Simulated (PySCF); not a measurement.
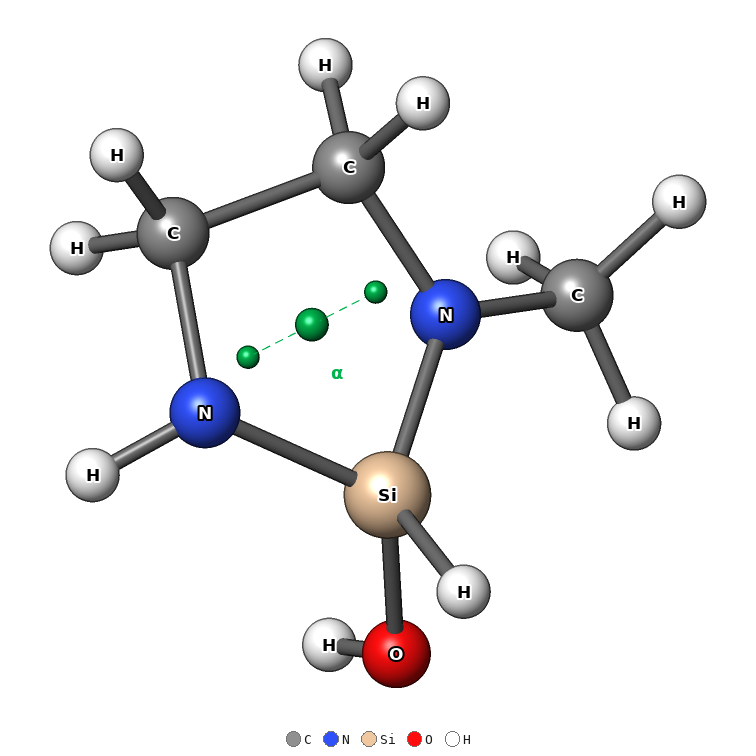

The small points mark where nucleus-independent chemical shifts (NICS) were computed: at the centre of each lettered ring and 1 Å above and below it. Geometry: a frame of a GFN2-xTB molecular-dynamics simulation, not a minimum. Level of theory: GIAO PBE0/pcSseg-1 NMR shielding, non-relativistic, gas phase (PySCF 2.14.0).

Give NICS(0), NICS(1) and the out-of-plane component NICS(1)zz for each ring (means of the two sides).

```tsv
ring	members	NICS(0)	NICS(1)	NICS(1)zz
α	C2N2Si	−7.5	−3.0	−2.4
```

Values in ppm.

### What do the values say about the ring currents?

Ring α: weak, as in a non-aromatic ring. NICS is one index among several.

The PBE0/pcSseg-1 NMR shielding run behind this (17 atoms in its input) needed 34 s of wall time on one thread of Arm Neoverse N1, with a peak memory of 0.83 GiB. The host was shared, so the time is rough.
